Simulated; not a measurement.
# STM images of three layers of Cl-SnSn-Cl chair

Constant-current images of three layers of Cl-SnSn-Cl chair, simulated with PBE-D3(BJ), 18 × 18 k-points in the plane, at a sample bias of −2.5 V and +1.5 V. Heights count from the topmost atom.

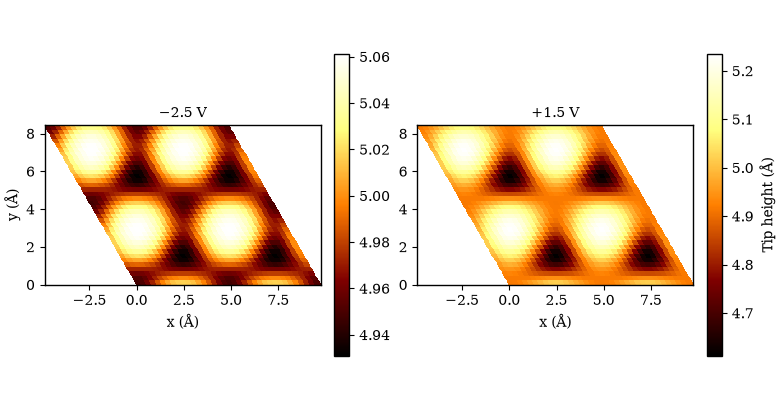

At −2.5 V, where electrons tunnel out of filled states of the sample, the tip stands highest over a Cl atom of the outermost layer, and its height varies by 0.13 Å. At +1.5 V, where electrons tunnel into empty states of the sample, the tip stands highest over a Cl atom of the outermost layer, and its height varies by 0.62 Å. Both polarities show the maximum at the same kind of site. The images rest on the density of states at the tip's centre (Tersoff–Hamann), without a real tip's shape or forces. The sheet is a model: the run doesn't tell whether it can be made.

Measured cost: 2.2 min on 4 threads of Arm Neoverse V1, shared host (SCF and DOS, PBE-D3(BJ), SnCl, 12 atoms, k-mesh 18×18×1, cutoff 420 eV).
